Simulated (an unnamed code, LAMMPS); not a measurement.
# Li+ FSI- in diglyme and tetrahydrofuran at 350 K (144 atoms): cost and accuracy of settings, part 3 of 3

One fixed geometry of Li+ FSI- in diglyme and tetrahydrofuran at 350 K (144 atoms) is solved on a ladder of settings. A setting counts as converged where the r.m.s. difference of forces stays under 1 % of the r.m.s. force.

unnamed code; Kohn-Sham DFT, PBE+D3(BJ), PAW (set soft_2), plane waves.

The cell: 38 C, 18 O, 82 H, 1 N, 2 S, 2 F and 1 Li. The network of contacts between molecules at the start is that of the classical potential that made the cell. The density was typed from a rule of thumb and may lie off the real one at this temperature. Only the Γ point is sampled, in a cell whose shortest periodic width is 12 Å.

So far. Step 6 (Functional PBEsol+D3(BJ)): Forces differ from the reference by 149 meV/Å r.m.s., 15 % of their size; the pressure by -0.60 GPa and the gap by +0.019 eV. Step 7 (Support functions low): Forces differ from the reference by 5.9 meV/Å r.m.s., 0.60 % of their size, within a tolerance of 1 %; the energy by -4.1 meV/atom and the pressure by -0.023 GPa. It took 2.2 min and 13 cycles; the reference's time can't be set against it, since the two runs asked for unlike analyses.

**8. Another setting: crystal.symmetry.detect = false and scf.eigensolver.kind = "davidson"**

Changed here: crystal.symmetry.detect = false and scf.eigensolver.kind = "davidson".

This step: Kohn-Sham DFT, PBE+D3(BJ), PAW (set soft_2), plane waves (unnamed code).

input.yaml reads:

```yaml
crystal:
  lattice:
    - [11.56491, 0.0, 0.0]
    - [0.0, 11.56491, 0.0]
    - [0.0, 0.0, 11.56491]
  atoms:
    [... the 144 atom lines of step 3 ...]
  symmetry: { detect: false }
kpoints:
  mp_grid: { grid: [1, 1, 1] }
hamiltonian:
  xc: pbe
  dispersion: d3bj
scf:
  occupations: { method: fixed }
  eigensolver: { kind: davidson }
output:
  forces: true
  stress: true
  populations: true
  dos:
    method: { smearing: { sigma: 0.08 } }
    de: 0.1
    projected: { site_lists: { C: [C], F: [F], H: [H], Li: [Li], "N": ["N"] } }
  eigenvalues: true
```

Started as:

```
$ dft run input.yaml --threads 4 --pin off --max-ram 8192MiB --backend cpu --events-out ev --progress --plain --runs-dir out
```

Numbers of over 12 decimals in the logs are rounded to 6 here.

Log:

```text
[...]
Crystal: 144 atoms, lattice volume = 1546.774 Å³
Basis set: ecut = 420 eV, 30215 PW (Γ), exchange–correlation on 160×160×160 points (8 copies of the dense FFT grid, shifted against one another)
Bands: 332, of which v1, the nominal top of the filled ones, is band 188 counted from 1 (187 counted from 0)
Symmetry: 1 space group operations
k-points: 1
[...]
SCF iter   1: F=—  HF=-25060.359624 eV  |F-HF|=—  |Δ(HF+E_count)|=         —  Δρ=6.29e-3  dr2=1.06e0  ethr=1.77e-3  ⟨swp⟩=9.0  Hψ=1858  notcnv=0
[...]
SCF iter   9: F=—  HF=-25060.047323 eV  |F-HF|=—  |Δ(HF+E_count)|=   5.00e-7  Δρ=6.38e-6  dr2=5.87e-7  ethr=1.13e-9  ⟨swp⟩=5.0  Hψ=983  notcnv=0
SCF iter  10: F=-25060.047323 eV  HF=-25060.047323 eV  |F-HF|=9.13e-9  |Δ(HF+E_count)|=   2.84e-8  Δρ=1.77e-6  dr2=6.19e-8  ethr=1.56e-10  ⟨swp⟩=5.0  Hψ=982  notcnv=0
SCF 1 converged in 10 iterations: F = -25060.047323 eV  dr2 = 6.19e-8
[...]
SCF converged after 10 iterations
Free energy (F): -25060.047323 eV
[...]
Internal energy: -25060.047323 eV  (E = F + TS)
E sigma→0 (E₀):  -25060.047323 eV
Fermi energy:    -0.206705 eV
[...]
Σ components = -25060.047323   (vs F -25060.047323, Δ=0.00e0)
--- Forces (eV/Å), atoms counted from 1 ---
  atom   1  C     -0.19221424    -1.41144104    -1.69127628
  atom   2  O     -0.00810878     0.53052772     0.55198759
  atom   3  C      0.84890702    -1.56150981     0.48867483
  atom   4  C      0.97577807     1.19569776    -0.80487047
[...]
atom 144  Li     0.21976750     0.20889582     0.37168209
  max |Σ_I F_I| component: 1.88e-4 eV/Å
--- Stress (GPa, compression-positive) ---
        2.706589       0.427205       0.695974
        0.427206       4.137171       0.046159
        0.695974       0.046160       2.050852
  P = ⅓ Tr σ = 2.9649 GPa (29.649 kbar)
--- Band table (eV) ---
[...]
--- Löwdin populations: 144 sites ---
  site symbol       q [e]
     0      C      4.2422
     1      O      6.3609
     2      C      4.0788
[...]
143     Li      2.2185
  spilling = 0.014596 (of n_electrons = 376.000000)
```

Run time: 35 s. Hardware: 4 threads of Arm Neoverse V2, shared host; peak memory 1.9 GiB.

Forces differ from the reference by 0.008 meV/Å r.m.s., 8.0e-4 % of their size, well within a tolerance of 1 %. It took 35 s and 10 cycles; the reference's time can't be set against it, since the two runs asked for unlike analyses.

**9. All settings compared**

Differences are against the plane-wave reference (Kohn-Sham DFT, PBE+D3(BJ), PAW (set soft_2), plane waves), whose r.m.s. force component is 0.976 eV/Å. Energies are set beside the reference only for runs with its functional, potentials and electron count. Times are for 4 threads of Arm Neoverse V2, shared host. The reference's time includes grids, which some other runs skip.

```tsv
run	Δ force, r.m.s. (meV/Å)	share of r.m.s. force (%)	Δ energy (meV/atom)	Δ pressure (GPa)	Δ gap (eV)	cycles	time	host memory (GiB)
reference	-	-	-	-	-	10	18 s	1.9
functional HSE06+D3(BJ)	252	25.8	-	-2.46	1.50	17	4.1 min	4.4
own harder PAW set (1050 eV)	9.24	0.947	-	0.0195	0.0021	14	95 s	7.0
functional PBEsol+D3(BJ)	149	15.3	-	-0.600	0.019	11	17 s	1.9
support functions low	5.87	0.601	-4.09	-0.0234	-8.0e-4	13	2.2 min	3.6
crystal.symmetry.detect = false and scf.eigensolver.kind = "davidson"	0.008	8.0e-4	-	0	0	10	35 s	1.9
```

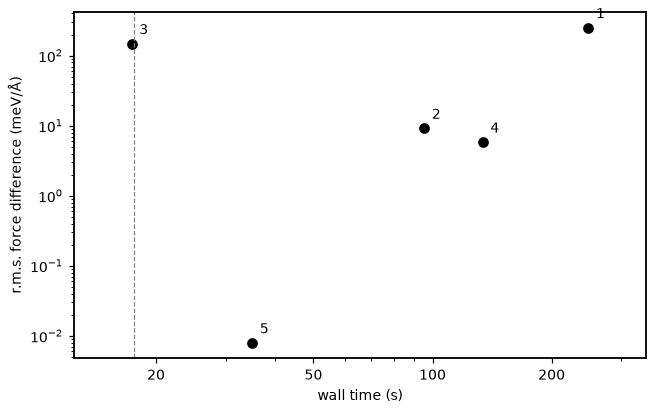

Force difference from the reference against wall time; the dashed line marks the reference's time. Points: 1 functional HSE06+D3(BJ); 2 own harder PAW set (1050 eV); 3 functional PBEsol+D3(BJ); 4 support functions low; 5 crystal.symmetry.detect = false and scf.eigensolver.kind = "davidson".

**10. What the reference run shows**

With the settings judged, the reference run is read for its physics.

Neighbours are counted within 1.34 Å (H-C), 1.85 Å (C-C), 1.73 Å (C-O), 1.88 Å (O-S), 2.52 Å (O-Li), 1.98 Å (F-S), 1.98 Å (S-N).

Length of the force by element and coordination:

```tsv
element	coordination	atoms	mean length of the force (eV/Å)	spread	least	most
C	all	38	2.19	0.840	1.08	5.14
F	all	2	1.66	0.276	1.38	1.93
H	all	82	1.13	0.561	0.185	3.70
Li	all	1	0.480	0	0.480	0.480
N	all	1	0.366	0	0.366	0.366
O	all	18	1.62	0.760	0.337	3.22
O	1	3	1.78	0.736	0.802	2.57
O	2	12	1.55	0.817	0.337	3.22
O	3	3	1.76	0.438	1.34	2.37
S	all	2	1.96	0.127	1.83	2.09
```

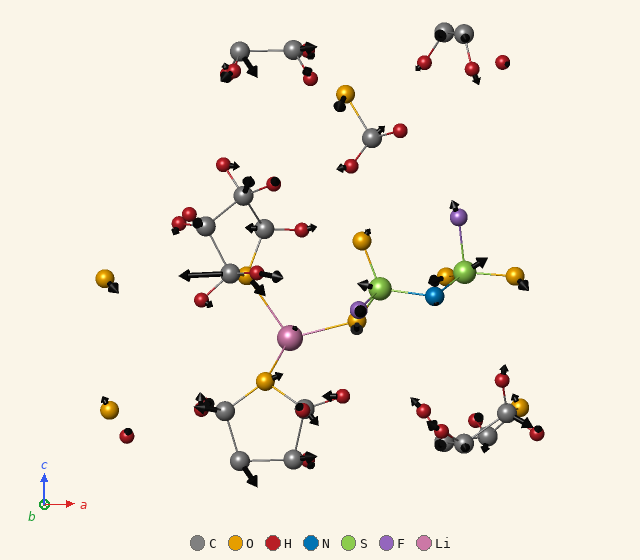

Forces as arrows; the longest in the cell is 5.14 eV/Å. Drawn is a slice 4 Å thick, seen along the normal of the ac plane. Bonds to atoms that aren't drawn are left out.

Löwdin charges by element and coordination (they lack the spilled electrons, 0.038 e an atom on average):

```tsv
element	coordination	atoms	mean charge (e)	spread	least	most
C	all	38	-0.15	0.102	-0.313	-0.0357
F	all	2	-0.411	0.0145	-0.426	-0.397
H	all	82	0.185	0.0179	0.142	0.225
Li	all	1	0.781	0	0.781	0.781
N	all	1	-0.846	0	-0.846	-0.846
O	all	18	-0.442	0.161	-0.772	-0.311
O	1	3	-0.731	0.0091	-0.744	-0.723
O	2	12	-0.386	0.118	-0.772	-0.311
O	3	3	-0.378	8.0e-4	-0.379	-0.377
S	all	2	2.44	0.0083	2.43	2.45
```

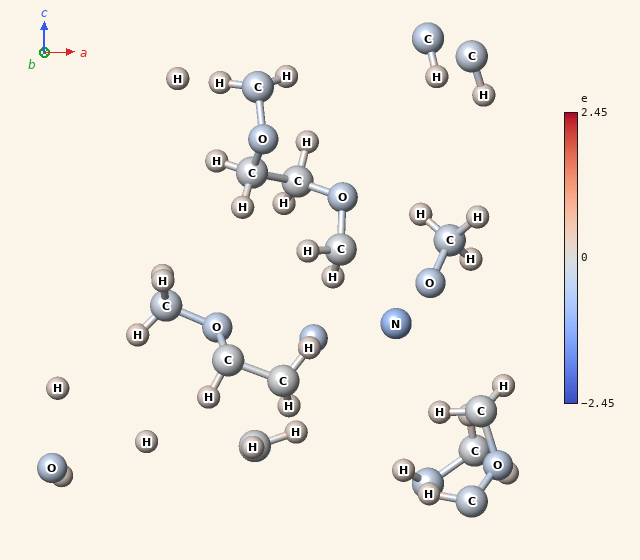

Atoms coloured by Löwdin charge. Drawn is a slice 4 Å thick, seen along the normal of the ac plane. Bonds to atoms that aren't drawn are left out.

Density of states as counts of states in windows of 1 eV (from the Fermi level), total and the larger projections:

```tsv
from (eV)	to (eV)	total	C p	H s
-10	-9	25.8	7.1	6.2
-9	-8	3.8	1.0	0.4
-8	-7	37.4	18.5	6.3
-7	-6	31.1	13.9	5.3
-6	-5	39.3	17.4	8.3
-5	-4	32.0	14.9	7.8
-4	-3	41.6	20.3	8.8
-3	-2	32.7	10.8	5.8
-2	-1	17.4	2.2	2.5
-1	0	13.9	1.5	2.4
0	1	1.3	0.2	0.2
1	3	0.0	0.0	0.0
3	4	2.0	0.2	0.8
4	5	16.6	2.1	4.7
```

With fixed occupations the program's Fermi level is the highest filled level; weight inside the gap is the broadening of levels at its edges.

Between -26 and -10 eV lie 94 more states.

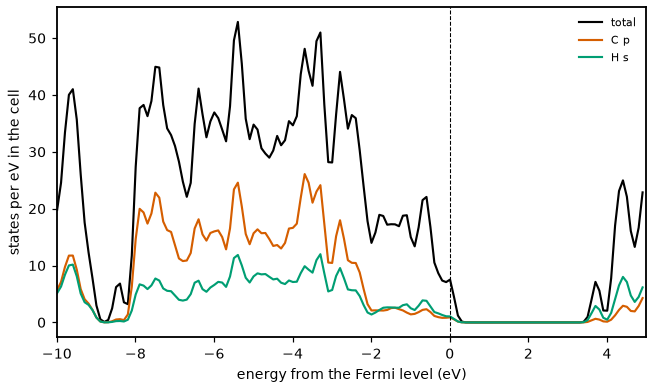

Total and projected density of states, with the broadening of the input.

Not all projections were asked for or kept, so they needn't add up to the total.

The levels nearest the highest filled one (over half full), pooled over k-points and spins:

```tsv
level less the highest filled one (eV)	occupation
-0.701	2
-0.693	2
-0.553	2
-0.516	2
-0.270	2
0	2
3.73	0
4.21	0
4.26	0
4.37	0
4.46	0
4.48	0
```

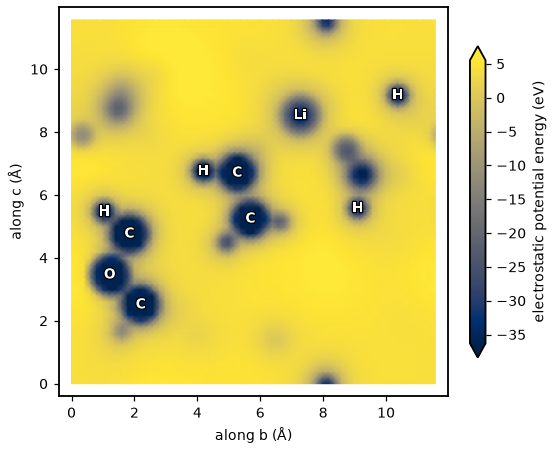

Electrostatic potential energy in the bc plane at fractional x = 0.441, with atoms of C and O and H and Li within 0.2 Å of it. With pseudopotentials it is smooth inside the atoms' cores, unlike the true potential. The map starts off the cell's origin, so that atoms lie inside it.

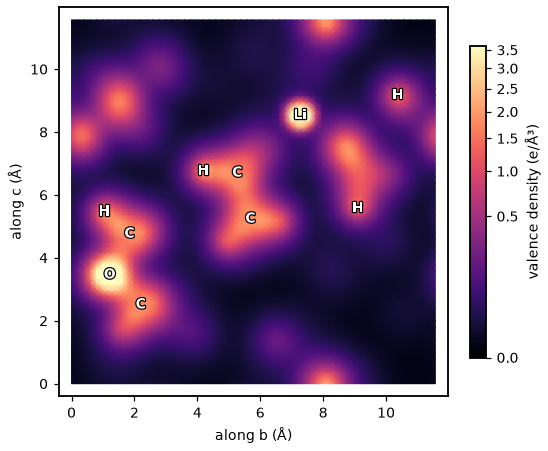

Valence density in the bc plane at fractional x = 0.441, with atoms of C and O and H and Li within 0.2 Å of it. It is the smooth field of the valence electrons, not physical close to the nuclei. The map starts off the cell's origin, so that atoms lie inside it. The colour scale is stretched toward low values.

Mean Löwdin charges: C -0.15, F -0.41, H +0.18, Li +0.78, N -0.85, O -0.44 e (they miss 1.5 % of the electrons, so they add up to more than the cell's charge).

**11. Local order**

Bonds and neighbours are counted at the geometry of the runs.

Density 1.02 g/cm³, 10.74 Å³ an atom.

g(r), total and by pair (bins of 0.2 Å):

```tsv
r (Å)	total	H-H	H-C	H-O	H-F	H-S	H-Li
1.00	2.69	0.00	8.95	0.00	0.00	0.00	0.00
1.20	1.39	0.00	4.63	0.00	0.00	0.00	0.00
1.40	1.16	0.00	0.00	0.00	0.00	0.00	0.00
1.60	0.55	0.40	0.00	0.00	0.00	0.00	0.00
1.80	0.81	2.50	0.00	0.00	0.00	0.00	0.00
2.00	1.04	0.27	0.81	4.67	0.00	0.00	0.00
2.20	1.50	0.88	2.74	1.53	0.00	0.00	0.00
2.40	1.00	1.36	0.24	0.70	0.00	0.00	1.23
2.60	0.83	1.00	0.80	1.10	1.11	0.00	0.00
2.80	0.86	0.97	1.10	0.96	0.47	0.00	1.99
3.00	0.81	1.08	0.65	0.78	1.69	0.00	0.85
3.20	0.95	0.86	1.13	1.19	1.44	0.72	3.00
3.40	0.88	0.78	1.17	0.87	0.32	0.98	1.25
3.60	0.78	1.09	0.51	0.74	0.28	0.59	1.73
3.80	0.88	1.18	0.77	0.49	0.25	1.06	0.50
4.00	0.94	1.15	1.06	0.71	0.47	1.42	0.47
4.20	0.89	0.77	0.93	1.03	0.64	2.12	0.41
4.40	1.06	0.92	1.03	1.21	1.55	1.37	1.14
4.60	1.01	0.98	0.91	0.99	1.78	0.54	1.06
4.80	0.99	0.87	1.00	1.03	1.13	0.65	0.64
5.00	0.99	1.04	0.95	0.90	0.89	0.89	1.21
5.20	1.08	1.05	1.06	0.97	0.98	1.11	2.21
5.40	1.08	1.11	1.04	0.90	0.90	1.42	1.02
5.60	1.02	0.97	1.04	1.06	1.44	0.83	0.25
```

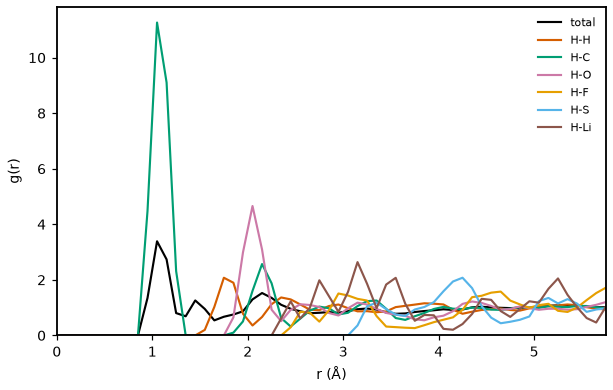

Pair distribution functions, lightly smoothed.

Bonds by pair of elements; cutoffs follow the first minimum of g(r), held within bounds set by covalent radii, and pairs that aren't listed don't count as bonded:

```tsv
pair A-B	cutoff (Å)	bonds	mean length (Å)	spread (Å)	shortest (Å)	B about A	A about B
H-C	1.34	82	1.09	0.032	1.01	1	2.16
C-C	1.85	21	1.51	0.043	1.44	1.10	1.10
C-O	1.73	28	1.43	0.033	1.35	0.737	1.56
O-S	1.88	4	1.43	0.009	1.41	0.222	2
O-Li	2.52	4	2.00	0.086	1.91	0.222	4
F-S	1.98	2	1.57	0.012	1.56	1	1
S-N	1.98	2	1.58	0.001	1.58	1	2
```

How many atoms have how many bonded neighbours:

```tsv
element	mean	1	2	3	4
C	4	0	0	0	38
F	1	2	0	0	0
H	1	82	0	0	0
Li	4	0	0	0	1
N	2	0	1	0	0
O	2	3	12	3	0
S	4	0	0	0	2
```

Rings of the network by King's shortest-path rule, up to 12 atoms, one path for each pair of neighbours; H, halogens, alkali and alkaline-earth atoms are left out, and the last column divides by all other atoms, bonded or not:

```tsv
ring size (atoms)	rings	per network atom
5	5	0.085
```

Counting bonds as in the table, all C atoms have 4, all F atoms have 1, all H atoms have 1 and all Li atoms have 4 bonded neighbours. All rings counted have 5 atoms.

A closer look about C124, which bears the longest force: 9 atoms, nearest first, numbered in the order of the input, with positions taken from that point.

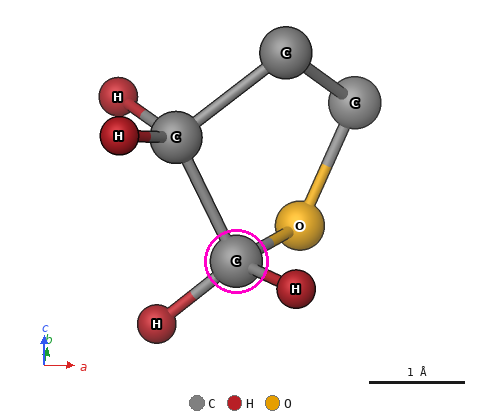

The atoms of the table, within 2.3 Å (arrows a, b, c point along x, y, z); some may hide others; the central atom is ringed.

```tsv
atom	x	y	z	distance (Å)	bonds	Löwdin charge (e)	Fx	Fy	Fz (eV/Å)
C124	0.00	0.00	0.00	0.00	4	-0.09	-4.79	1.82	-0.36
H132	0.70	-0.73	0.08	1.01	1	0.20	2.33	-2.86	-0.26
H131	-0.82	-0.12	-0.73	1.11	1	0.21	0.72	-0.43	-0.39
O125	0.56	1.26	-0.18	1.39	3	-0.38	1.58	0.39	-1.72
C123	-0.68	0.19	1.32	1.50	4	-0.26	-1.05	-1.20	0.50
H130	-1.37	1.05	1.33	2.18	1	0.19	-0.41	-0.49	-0.72
H129	-1.20	-0.67	1.74	2.22	1	0.19	-0.05	-0.17	-0.05
C126	1.08	1.66	1.11	2.27	4	-0.09	-1.28	0.58	0.06
C122	0.42	0.70	2.13	2.28	4	-0.29	0.81	2.61	1.46
```

The column of bonds counts only the pairs H-C within 1.34 Å, C-C within 1.85 Å, C-O within 1.73 Å, O-S within 1.88 Å, O-Li within 2.52 Å, F-S within 1.98 Å, S-N within 1.98 Å; other neighbours, such as metal atoms beside each other in a compound, aren't counted, and periodic images can show an atom twice.

**12. Outcome**

```json
{"free energy per atom": "-174.0281 eV/atom", "pressure": "2.965 GPa", "r.m.s. force component": "0.976 eV/Å", "gap (highest filled to lowest empty level)": "3.728 eV", "wall time of the 6 DFT runs": "9.1 min"}
```

No finished run tests a higher cutoff or a denser k-mesh on its own, so convergence there is open. Of the numerical variants, crystal.symmetry.detect = false and scf.eigensolver.kind = "davidson" (8.0e-4 %) and support functions low (0.60 %) stay within 1 % of the reference. Among the changes of functional, dispersion, potentials or spin set against this reference, functional HSE06+D3(BJ) moves the forces most, by 252 meV/Å r.m.s. (26 %). At 144 atoms the run with support functions low takes roughly 7.6 times the time of plane waves (whose run also made extra analyses, so the like-for-like ratio is larger), in 13 SCF cycles against 10. Differences between support functions and plane waves include what basis error the plane-wave run still has. The gap changes by +1.50 eV with HSE06 (besides, the parameters of the dispersion term change with the functional).

Filled and empty levels are parted by 3.73 eV (at Γ alone); a semilocal functional tends to put such gaps too low. In a disordered cell it changes from sample to sample and from frame to frame. Counting bonds as in the table, all C atoms have 4, all F atoms have 1, all H atoms have 1 and all Li atoms have 4 bonded neighbours.

Caveats: The force components of 0.98 eV/Å r.m.s. come partly from thermal motion and partly from the difference between the classical potential and DFT, above all in bond lengths inside molecules. The pressure of 3.0 GPa is that of one thermal frame, in which the classical model's bond lengths enter as well as the volume, without the kinetic term and with the strain of bonds inside molecules.

[Logs are printed without paths, hosts, clocks, repeated set-up lines and the standing remarks that a program may print on its own settings, such as how far it seeks lower states.]

[Hosts, paths, dates, database ids (printed as entryN), source tags and the programs' standing remarks are cut or masked in the printed files.]
